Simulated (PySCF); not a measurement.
# MoO₄ (-2): NMR shieldings

Aim: compute the NMR shieldings of MoO₄ (-2) (`[O]=[Mo-2](=[O])(=[O])=[O]`).

Computed with PySCF 2.14.0 and routines of our own; the level stands in each step. Atoms count from 0.

3 further runs of the same task are left out: 3 for a basis unfit for spin-orbit shieldings.

## 1. The system as given

5 atoms, charge -2, multiplicity 1; geometry from: GFN2-xTB.

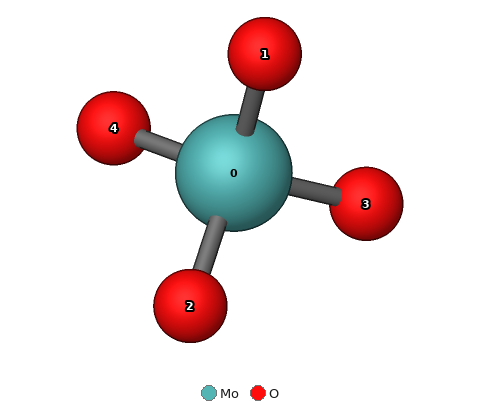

The starting geometry (molybdenum teal, oxygen red); sticks join atoms by distance alone.

## 2. NMR shieldings: PBE0/pcSseg-1 Mo:x2c-TZVPall-2c, spin-free

The job: settings as JSON, then the geometry in Å.

```
{"job": {"xc": "PBE0", "basis": {"default": "pcSseg-1", "Mo": "x2c-TZVPall-2c"}, "rel": "sf", "kind": "hnmr"}, "charge": -2, "multiplicity": 1}
Mo    -0.000770    -0.000020     0.000380
O      0.010420    -0.017700     1.700210
O      1.598490     0.010230    -0.576940
O     -0.807910     1.392550    -0.547160
O     -0.800230    -1.385070    -0.576500
```

With the program's defaults for keys left out, this is: PBE0/pcSseg-1 Mo:x2c-TZVPall-2c GIAO NMR shielding, spin-free X2C, Gaussian nuclei, gas phase.

Run with:

```console
$ OMP_NUM_THREADS=1 python heavy_run.py task.json out
```

One launch serves the whole session: the jobs run in the order shown.

The program printed:

```text
spin-free SCF
coarse grid: 28896 points
cycle   1  E = -4347.3066299500  dE =  1.530e+00  |g| = 3.100e+00  |ddm| = 2.460e+00
cycle   2  E = -4336.5271969937  dE =  1.078e+01  |g| = 8.975e+00  |ddm| = 6.738e+00
cycle   3  E = -4348.8094463171  dE = -1.228e+01  |g| = 1.128e+00  |ddm| = 5.065e+00
cycle   4  E = -4349.0018814328  dE = -1.924e-01  |g| = 4.285e-01  |ddm| = 9.760e-01
cycle   5  E = -4349.0277147960  dE = -2.583e-02  |g| = 9.484e-02  |ddm| = 2.754e-01
cycle   6  E = -4349.0274152635  dE =  2.995e-04  |g| = 9.749e-02  |ddm| = 8.287e-02
cycle   7  E = -4349.0291696537  dE = -1.754e-03  |g| = 7.591e-03  |ddm| = 5.197e-02
cycle   8  E = -4349.0291789789  dE = -9.325e-06  |g| = 2.172e-03  |ddm| = 4.489e-03
final grid: 59240 points
cycle   9  E = -4349.0285404804  dE =  3.860e-06  |g| = 5.347e-03  |ddm| = 4.076e-03
cycle  10  E = -4349.0285129033  dE =  2.758e-05  |g| = 1.417e-02  |ddm| = 9.261e-03
cycle  11  E = -4349.0285452521  dE = -3.235e-05  |g| = 6.928e-04  |ddm| = 6.556e-03
cycle  12  E = -4349.0285453406  dE = -8.848e-08  |g| = 1.329e-04  |ddm| = 5.370e-04
cycle  13  E = -4349.0285453425  dE = -1.924e-09  |g| = 7.730e-05  |ddm| = 9.953e-05
converged SCF energy = -4349.0285453425
check of the scalar solution
cycle   1  E = -4349.0285453425  dE = -4.349e+03  |FDS-SDF| = 7.730e-05
cycle   2  E = -4349.0285453390  dE =  3.454e-09  |FDS-SDF| = 1.645e-04
cycle   3  E = -4349.0285453436  dE = -4.560e-09  |FDS-SDF| = 5.386e-06
converged, E = -4349.0285453436

Field gradients (au) and densities at the nuclei (bohr^-3)
atom        Vxx        Vyy        Vzz        centre      nuclear mean
  0 Mo    -0.0058    -0.0093     0.0151      81699.403      81492.999
  1 O     -0.0360    -0.0387     0.0747        282.694        282.694
  2 O     -0.0378    -0.0386     0.0763        282.694        282.694
  3 O     -0.0364    -0.0384     0.0748        282.694        282.694
  4 O     -0.0366    -0.0381     0.0747        282.694        282.694
without picture change
  0 Mo                           0.0157                    145770.971

Core orbital energies (eV)
atom   shell        mean    spread
  0 Mo 1s       -19862.331   0.000
  0 Mo 2s        -2817.679   0.000
  0 Mo 3s         -481.217   0.000
  0 Mo 4s          -60.245   0.000
  0 Mo 2p        -2517.197   0.000
  0 Mo 3p         -381.966   0.000
  0 Mo 4p          -33.304   0.002
  0 Mo 3d         -220.096   0.003

Shielding tensors (ppm)
atom      isotropic    diamagn.    paramagn.     s11        s22        s33       span
  0 Mo     -439.05     4022.93    -4461.98    -441.22    -438.23    -437.68       3.54
  1 O      -200.11      405.41     -605.52    -281.66    -279.61     -39.04     242.62
  2 O      -200.12      405.40     -605.52    -280.72    -280.34     -39.30     241.41
  3 O      -200.07      405.41     -605.48    -281.36    -279.77     -39.09     242.27
  4 O      -200.09      405.41     -605.50    -281.27    -279.91     -39.09     242.19
```

Wall time 15 s (1 thread of Intel Xeon 6975P-C, shared host); peak memory 0.8 GiB.

## 3. NMR shieldings: PBE0/pcSseg-1 Mo:x2c-TZVPall-2c in water, spin-free

The job: settings as JSON, then the geometry in Å.

```
{"job": {"xc": "PBE0", "basis": {"default": "pcSseg-1", "Mo": "x2c-TZVPall-2c"}, "rel": "sf", "solvent": "water", "kind": "hnmr"}, "charge": -2, "multiplicity": 1}
Mo    -0.000770    -0.000020     0.000380
O      0.010420    -0.017700     1.700210
O      1.598490     0.010230    -0.576940
O     -0.807910     1.392550    -0.547160
O     -0.800230    -1.385070    -0.576500
```

Method: PBE0/pcSseg-1 Mo:x2c-TZVPall-2c GIAO NMR shielding, spin-free X2C, Gaussian nuclei, IEF-PCM water.

The program printed:

```text
spin-free SCF
coarse grid: 28896 points
cycle   1  E = -4347.6718538122  dE =  1.164e+00  |g| = 3.084e+00  |ddm| = 2.460e+00
cycle   2  E = -4337.3842257931  dE =  1.029e+01  |g| = 8.842e+00  |ddm| = 5.804e+00
cycle   3  E = -4349.1673437526  dE = -1.178e+01  |g| = 1.107e+00  |ddm| = 4.223e+00
cycle   4  E = -4349.3548871007  dE = -1.875e-01  |g| = 3.843e-01  |ddm| = 8.140e-01
cycle   5  E = -4349.3744303883  dE = -1.954e-02  |g| = 7.175e-02  |ddm| = 2.267e-01
cycle   6  E = -4349.3750763143  dE = -6.459e-04  |g| = 2.689e-02  |ddm| = 3.256e-02
cycle   7  E = -4349.3751876797  dE = -1.114e-04  |g| = 1.073e-02  |ddm| = 1.805e-02
cycle   8  E = -4349.3752082952  dE = -2.062e-05  |g| = 1.400e-03  |ddm| = 5.650e-03
cycle   9  E = -4349.3752086741  dE = -3.789e-07  |g| = 9.244e-05  |ddm| = 9.262e-04
final grid: 59240 points
cycle  10  E = -4349.3745740404  dE = -5.067e-08  |g| = 1.191e-04  |ddm| = 5.399e-04
cycle  11  E = -4349.3745740315  dE =  8.922e-09  |g| = 2.644e-04  |ddm| = 1.722e-04
cycle  12  E = -4349.3745740427  dE = -1.119e-08  |g| = 2.567e-05  |ddm| = 1.271e-04
cycle  13  E = -4349.3745740428  dE = -1.010e-10  |g| = 1.157e-05  |ddm| = 2.070e-05
converged SCF energy = -4349.3745740428
check of the scalar solution
cycle   1  E = -4349.3745740428  dE = -4.349e+03  |FDS-SDF| = 1.157e-05
cycle   2  E = -4349.3745740428  dE =  1.546e-11  |FDS-SDF| = 1.672e-05
converged, E = -4349.3745740428

Field gradients (au) and densities at the nuclei (bohr^-3)
atom        Vxx        Vyy        Vzz        centre      nuclear mean
  0 Mo    -0.0057    -0.0093     0.0150      81699.395      81492.991
  1 O     -0.0269    -0.0295     0.0563        282.686        282.686
  2 O     -0.0286    -0.0294     0.0580        282.686        282.685
  3 O     -0.0271    -0.0292     0.0564        282.686        282.685
  4 O     -0.0274    -0.0289     0.0563        282.686        282.686
without picture change
  0 Mo                           0.0156                    145770.956

Core orbital energies (eV)
atom   shell        mean    spread
  0 Mo 1s       -19871.673   0.000
  0 Mo 2s        -2827.023   0.000
  0 Mo 3s         -490.564   0.000
  0 Mo 4s          -69.605   0.000
  0 Mo 2p        -2526.541   0.000
  0 Mo 3p         -391.313   0.000
  0 Mo 4p          -42.669   0.002
  0 Mo 3d         -229.443   0.003

Shielding tensors (ppm)
atom      isotropic    diamagn.    paramagn.     s11        s22        s33       span
  0 Mo     -413.62     4022.41    -4436.04    -415.73    -412.86    -412.28       3.45
  1 O      -187.33      405.96     -593.29    -269.20    -267.11     -25.68     243.52
  2 O      -187.14      405.94     -593.08    -268.00    -267.54     -25.87     242.14
  3 O      -187.19      405.95     -593.14    -268.76    -267.15     -25.65     243.11
  4 O      -187.26      405.95     -593.21    -268.74    -267.36     -25.68     243.06
```

Wall time 13 s (1 thread of Intel Xeon 6975P-C, shared host); peak memory 0.81 GiB.

## 4. NMR shieldings: PBE0/pcSseg-1 Mo:x2c-TZVPall-2c in dichloromethane, spin-free

The job: settings as JSON, then the geometry in Å.

```
{"job": {"xc": "PBE0", "basis": {"default": "pcSseg-1", "Mo": "x2c-TZVPall-2c"}, "rel": "sf", "solvent": "dichloromethane", "kind": "hnmr"}, "charge": -2, "multiplicity": 1}
Mo    -0.000770    -0.000020     0.000380
O      0.010420    -0.017700     1.700210
O      1.598490     0.010230    -0.576940
O     -0.807910     1.392550    -0.547160
O     -0.800230    -1.385070    -0.576500
```

Method: PBE0/pcSseg-1 Mo:x2c-TZVPall-2c GIAO NMR shielding, spin-free X2C, Gaussian nuclei, IEF-PCM dichloromethane.

The program printed:

```text
spin-free SCF
coarse grid: 28896 points
cycle   1  E = -4347.6341327851  dE =  1.202e+00  |g| = 3.087e+00  |ddm| = 2.460e+00
cycle   2  E = -4337.2737891563  dE =  1.036e+01  |g| = 8.864e+00  |ddm| = 5.876e+00
cycle   3  E = -4349.1306562771  dE = -1.186e+01  |g| = 1.111e+00  |ddm| = 4.288e+00
cycle   4  E = -4349.3195757236  dE = -1.889e-01  |g| = 3.883e-01  |ddm| = 8.261e-01
cycle   5  E = -4349.3396454022  dE = -2.007e-02  |g| = 7.309e-02  |ddm| = 2.301e-01
cycle   6  E = -4349.3401712703  dE = -5.259e-04  |g| = 3.925e-02  |ddm| = 3.763e-02
cycle   7  E = -4349.3404410675  dE = -2.698e-04  |g| = 8.743e-03  |ddm| = 2.324e-02
cycle   8  E = -4349.3404544812  dE = -1.341e-05  |g| = 1.479e-03  |ddm| = 4.687e-03
cycle   9  E = -4349.3404548997  dE = -4.185e-07  |g| = 1.861e-04  |ddm| = 9.801e-04
final grid: 59240 points
cycle  10  E = -4349.3398202607  dE = -3.871e-08  |g| = 3.027e-04  |ddm| = 5.841e-04
cycle  11  E = -4349.3398201775  dE =  8.322e-08  |g| = 7.425e-04  |ddm| = 5.184e-04
cycle  12  E = -4349.3398202771  dE = -9.960e-08  |g| = 1.885e-05  |ddm| = 3.767e-04
cycle  13  E = -4349.3398202771  dE = -3.729e-11  |g| = 1.599e-05  |ddm| = 1.928e-05
converged SCF energy = -4349.3398202771
check of the scalar solution
cycle   1  E = -4349.3398202771  dE = -4.349e+03  |FDS-SDF| = 1.599e-05
cycle   2  E = -4349.3398202770  dE =  9.459e-11  |FDS-SDF| = 2.836e-05
converged, E = -4349.3398202770

Field gradients (au) and densities at the nuclei (bohr^-3)
atom        Vxx        Vyy        Vzz        centre      nuclear mean
  0 Mo    -0.0059    -0.0091     0.0151      81699.396      81492.992
  1 O     -0.0277    -0.0303     0.0580        282.687        282.686
  2 O     -0.0296    -0.0302     0.0598        282.687        282.686
  3 O     -0.0281    -0.0300     0.0581        282.687        282.686
  4 O     -0.0284    -0.0296     0.0580        282.687        282.686
without picture change
  0 Mo                           0.0157                    145770.958

Core orbital energies (eV)
atom   shell        mean    spread
  0 Mo 1s       -19870.733   0.000
  0 Mo 2s        -2826.082   0.000
  0 Mo 3s         -489.624   0.000
  0 Mo 4s          -68.664   0.000
  0 Mo 2p        -2525.601   0.000
  0 Mo 3p         -390.372   0.000
  0 Mo 4p          -41.727   0.002
  0 Mo 3d         -228.502   0.003

Shielding tensors (ppm)
atom      isotropic    diamagn.    paramagn.     s11        s22        s33       span
  0 Mo     -414.76     4022.46    -4437.22    -416.87    -414.02    -413.40       3.47
  1 O      -188.22      405.92     -594.14    -270.01    -267.95     -26.71     243.31
  2 O      -188.24      405.90     -594.14    -269.15    -268.55     -27.01     242.14
  3 O      -188.25      405.91     -594.16    -269.77    -268.20     -26.78     242.98
  4 O      -188.31      405.91     -594.22    -269.73    -268.40     -26.79     242.93
```

Wall time 13 s (1 thread of Intel Xeon 6975P-C, shared host); peak memory 0.87 GiB.

## 5. Shieldings side by side

```
                                                                  run     Mo0      O2      O3      O4      O1  time
                   step 2, PBE0/pcSseg-1 Mo:x2c-TZVPall-2c, spin-free  -439.0  -200.1  -200.1  -200.1  -200.1  15 s
          step 3, PBE0/pcSseg-1 Mo:x2c-TZVPall-2c in water, spin-free  -413.6  -187.1  -187.2  -187.3  -187.3  13 s
step 4, PBE0/pcSseg-1 Mo:x2c-TZVPall-2c in dichloromethane, spin-free  -414.8  -188.2  -188.3  -188.3  -188.2  13 s
```

## 6. Summary of results

| quantity | value |
| --- | --- |
| shieldings (step 2, PBE0/pcSseg-1 Mo:x2c-TZVPall-2c, spin-free) | Mo0 -439.0, O1 -200.1, O2 -200.1, O3 -200.1, O4 -200.1 ppm |
| shieldings (step 3, PBE0/pcSseg-1 Mo:x2c-TZVPall-2c in water, spin-free) | Mo0 -413.6, O1 -187.3, O2 -187.1, O3 -187.2, O4 -187.3 ppm |
| shieldings (step 4, PBE0/pcSseg-1 Mo:x2c-TZVPall-2c in dichloromethane, spin-free) | Mo0 -414.8, O1 -188.2, O2 -188.2, O3 -188.3, O4 -188.3 ppm |

What this shows: In step 2 the highest level lies above zero, so the outer electrons are held by the basis. A continuum can't give the shift that close solvent molecules cause at an ion. Mo0 moves most between the runs, by 25 ppm; the labels say what changes from run to run. No run holds spin-orbit coupling, which is large for shieldings at and beside heavy atoms. The geometry comes from tight binding, which is rough for metal atoms, and these values hang on it.
